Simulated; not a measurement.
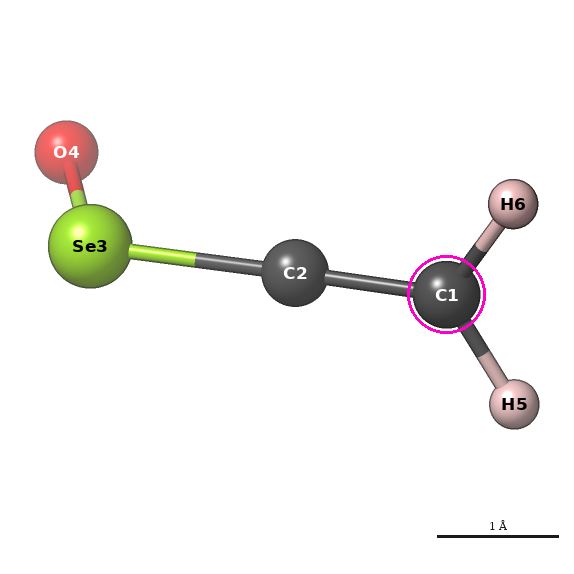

Orthographic view. Atoms fade into the background with distance from the viewer. The computed structure is the end point of a PBE-D4/def2-SVP optimisation. No frequency run is at hand to confirm it as a minimum.

### Name the neighbours of the circled atom.

The circled atom is C1; it is bonded to C2, H5, H6.

### What is the shortest path along bonds from the circled atom to O4?

C1–C2–Se3–O4, 3 bonds; through space the two are 4.04 Å apart.

### Which atom is nearest the viewer?

H6, 1.1 Å in front of the mean position.

### Which atom is farthest from the viewer?

O4, 1.7 Å behind the mean position.

Timing: the run behind this (6 atoms in its input) took 14 s of wall time on 2 threads of Intel Xeon 6975P-C. The host was shared, and the program was a development build.
